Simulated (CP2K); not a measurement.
# CH5AlO2 (SMILES C[Al](O)O): GFN2-xTB

What is the vertical ionisation energy of CH5AlO2 at GFN2-xTB? 

The calculation is run with CP2K 2026.2.

7 further runs of the same task are left out: 6 that didn't finish, 1 set aside as unsound or not needed.

## 1. The system as given

CH5AlO2 has 9 atoms, charge 0, and is taken as a singlet. SMILES: `C[Al](O)O`. The shape is that of a PBE0-D4/def2-TZVP optimisation. This is one conformer, not always the lowest.

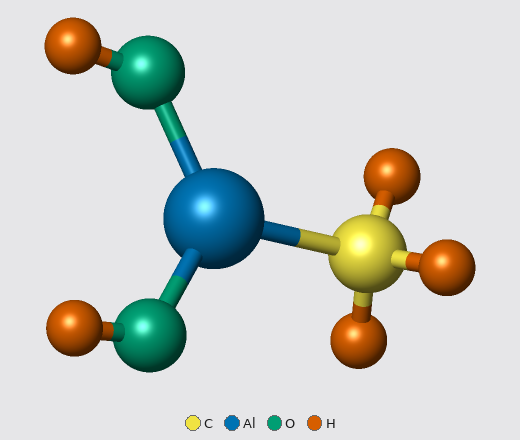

The structure, seen from a chosen angle (carbon yellow, aluminium blue, oxygen teal, hydrogen orange).

## 2. The energy at GFN2-xTB

File job.inp:

```
&GLOBAL
  PROJECT job
  RUN_TYPE ENERGY
  PRINT_LEVEL MEDIUM
&END

&FORCE_EVAL
  METHOD Quickstep
  &DFT
    &QS
      METHOD XTB
      EPS_DEFAULT 1.0E-10
      &XTB
        GFN_TYPE TBLITE
        &TBLITE
          METHOD GFN2
        &END
        CHECK_ATOMIC_CHARGES F
      &END
    &END
    # no periodic images
    &POISSON
      PERIODIC NONE
      POISSON_SOLVER ANALYTIC
    &END
    &SCF
      SCF_GUESS ATOMIC
      EPS_SCF 1.0E-07
      MAX_SCF 150
      ADDED_MOS 2
      &DIAGONALIZATION
        ALGORITHM STANDARD
      &END
      &MIXING
        METHOD DIRECT_P_MIXING
        ALPHA 0.4
      &END
      &SMEAR ON
        METHOD FERMI_DIRAC
        ELECTRONIC_TEMPERATURE [K] 300
      &END
    &END
    # extra output
    &PRINT
      &MOMENTS
        PERIODIC F
        REFERENCE COM
        MAX_MOMENT 1
      &END
      &MO ON
        ENERGIES T
        OCCUPATION_NUMBERS T
        NDIGITS 6
        &EACH
          QS_SCF 0
        &END
        ADD_LAST NUMERIC
      &END
      &HIRSHFELD OFF
      &END
    &END
  &END
  # structure
  &SUBSYS
    # box in angstrom
    &CELL
      ABC 18 20.3 20.4
      PERIODIC NONE
    &END
    &COORD
      C      8.942795    11.539225     8.979830
      Al     8.966615    10.126495    10.299550
      O      9.925645     8.756535    10.007200
      O      8.034165    10.297855    11.708060
      H      8.740935    11.141755     7.981620
      H      8.187255    12.292915     9.210180
      H      9.913745    12.040605     8.929220
      H     10.016235     8.007085    10.591240
      H      7.983765     9.662155    12.418380
    &END
  &END
&END
```

Started as:

```sh
$ OMP_NUM_THREADS=1 cp2k.psmp -i job.inp -o job.out
```

The program printed:

```text
CP2K| version string:                                       CP2K version 2026.2
[...]
 GLOBAL| Method name                                                        CP2K
[...]
 GLOBAL| Run type                                                         ENERGY
[...]
                             - Atoms:                                          9
[...]
                             - Spherical basis functions:                     26
[...]
 Number of electrons:                                                         24
[...]
  *** SCF run converged in    18 steps ***
[...]
  Fermi energy:                                                -0.24731819655302
[...]
 TB_DIPOLE| Moment [Debye]          0.03085332      -0.76998348       0.71468909
 TB_DIPOLE| Derivative [a.u.]       0.00000000       0.00000000       0.00000000
[...]
 ENERGY| Total FORCE_EVAL ( QS ) energy [hartree]            -13.994699847337584
[...]
```

It took 1.2 s on 1 thread of Intel Xeon at 2.70GHz, shared host; peak memory 0.19 GiB.

## 3. The doublet cation, same level

File molecule.inp:

```
&FORCE_EVAL
 METHOD Quickstep
 &DFT
  CHARGE 1
  MULTIPLICITY 2
  UKS T
  &QS
   METHOD XTB
   EPS_DEFAULT 1.0E-10
   &XTB
    GFN_TYPE TBLITE
    &TBLITE
     METHOD GFN2
    &END TBLITE
    CHECK_ATOMIC_CHARGES F
   &END XTB
  &END QS
  &POISSON
   PERIODIC NONE
   POISSON_SOLVER ANALYTIC
  &END POISSON
  &SCF
   SCF_GUESS ATOMIC
   EPS_SCF 1.0E-07
   MAX_SCF 150
   ADDED_MOS 2
   &DIAGONALIZATION
    ALGORITHM STANDARD
   &END DIAGONALIZATION
   &MIXING
    METHOD DIRECT_P_MIXING
    ALPHA 0.4
   &END MIXING
   &SMEAR ON
    METHOD FERMI_DIRAC
    ELECTRONIC_TEMPERATURE [K] 300
    FIXED_MAGNETIC_MOMENT 1.0
   &END SMEAR
  &END SCF
  &PRINT
   &MOMENTS
    PERIODIC F
    REFERENCE COM
    MAX_MOMENT 1
   &END MOMENTS
   &MO ON
    ENERGIES T
    OCCUPATION_NUMBERS T
    NDIGITS 6
    &EACH
     QS_SCF 0
    &END EACH
    ADD_LAST NUMERIC
   &END MO
   &HIRSHFELD OFF
   &END HIRSHFELD
  &END PRINT
 &END DFT
 &SUBSYS
  &CELL
   ABC 18 20.3 20.4
   PERIODIC NONE
  &END CELL
  &COORD
   C      8.942795    11.539225     8.979830
   Al     8.966615    10.126495    10.299550
   O      9.925645     8.756535    10.007200
   O      8.034165    10.297855    11.708060
   H      8.740935    11.141755     7.981620
   H      8.187255    12.292915     9.210180
   H      9.913745    12.040605     8.929220
   H     10.016235     8.007085    10.591240
   H      7.983765     9.662155    12.418380
  &END COORD
 &END SUBSYS
&END FORCE_EVAL

&GLOBAL
 PROJECT_NAME molecule
 RUN_TYPE ENERGY
 PRINT_LEVEL MEDIUM
&END GLOBAL
```

Started as:

```sh
$ OMP_NUM_THREADS=1 cp2k.psmp -i molecule.inp > molecule.out 2>&1
```

The program printed:

```text
CP2K| version string:                                       CP2K version 2026.2
[...]
 GLOBAL| Method name                                                        CP2K
[...]
 GLOBAL| Run type                                                         ENERGY
[...]
                             - Atoms:                                          9
[...]
                             - Spherical basis functions:                     26
[...]
 Number of electrons:                                                         12
[...]
  *** SCF run converged in    29 steps ***
[...]
  Fermi energy:                                                -0.56738442220587
[...]
 TB_DIPOLE| Moment [Debye]         -0.00188767       1.57452950      -1.46472287
 TB_DIPOLE| Derivative [a.u.]       0.00000000       0.00000000       0.00000000
[...]
 ENERGY| Total FORCE_EVAL ( QS ) energy [hartree]            -13.473134951920285
[...]
```

Wall time 1.3 s (1 thread of Intel Xeon at 2.70GHz, shared host); peak memory 0.19 GiB.

## 4. Outcome

At GFN2-xTB:

| quantity | value |
| --- | --- |
| singlet CH5AlO2: total energy | -13.99470 Eh |
| singlet CH5AlO2: dipole moment (from atomic charges alone) | 1.05 D |
| singlet CH5AlO2: HOMO energy | -10.73 eV |
| singlet CH5AlO2: LUMO energy | -5.83 eV |
| singlet CH5AlO2: HOMO–LUMO gap | 4.89 eV |
| singlet CH5AlO2: dispersion energy | -8.45 kJ/mol |
| doublet cation: total energy | -13.47313 Eh |
| doublet cation: HOMO energy (highest over α and β) | -17.76 eV |
| doublet cation: LUMO energy (lowest over α and β) | -17.58 eV |
| doublet cation: dispersion energy | -6.94 kJ/mol |
| vertical ionisation energy (to the doublet cation) | 14.193 eV |

In words: Removing an electron at fixed nuclei costs 14.19 eV (1369 kJ/mol). No empirical shift is applied, and without it xTB methods put this difference several eV too high. The dipole (singlet CH5AlO2) comes from point charges on the atoms alone, without atomic dipoles, so it is partial.
